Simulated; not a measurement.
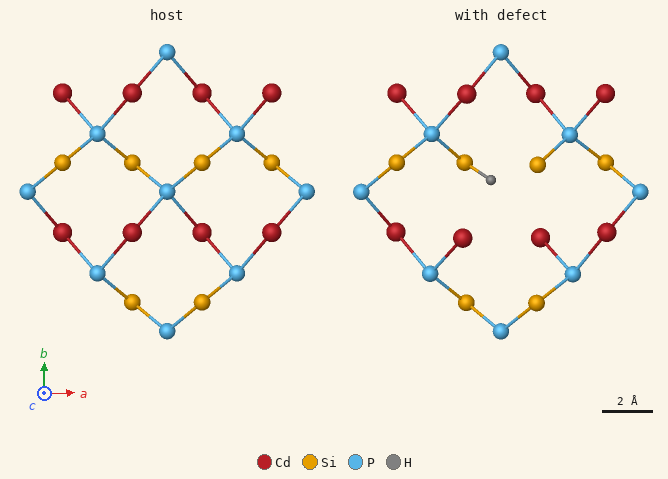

Left: perfect CdSiP$_{2}$. Right: the same region with one point defect, after relaxing the atoms in a supercell of 64 sites. The picture is a ball-and-stick view of the atoms within 6.0 Å of one point, in a slice 4.2 Å thick across the line of sight, seen along the c axis.

Theory: DFT, PBEsol, PAW, plane waves. Settings: plane-wave cutoff 420 eV; k-point mesh 1 × 1 × 1; mesh shifted by (0.25, 0.25, 0.25); collinear spin. Fermi-Dirac smearing of 0.01 eV. A uniform background neutralises the charged cell. The axes drawn are those of the host's conventional cell.

> Which defect is it?

A phosphorus atom is replaced by hydrogen.

The charge state of the cell is +1.

> What does the relaxation do around it?

In the host the P atom has 2 Si at 2.25 Å, 2 Cd at 2.54 Å; the H atom ends with 1 Si at 1.52 Å. Of the host's atoms, a cadmium atom moves furthest from its site, by 0.33 Å. The H atom itself moves 0.86 Å from where it was put. The cell's net moment is 1.00 μB.

Limits of the set-up: the cell is charged, on a uniform background, and energies carry no finite-size correction.

The PBEsol relaxation behind this (64 atoms in its input) took 9.2 s on one NVIDIA GB200 GPU, with 8 threads of Arm Neoverse V2. The command was `dft run in.yaml --threads 8 --pin off --max-ram 118750MiB --runs-dir r --events-out ev --progress --plain --backend cuda --devices 0, --max-vram 170GiB`. The machine was shared, and the program was a development build.
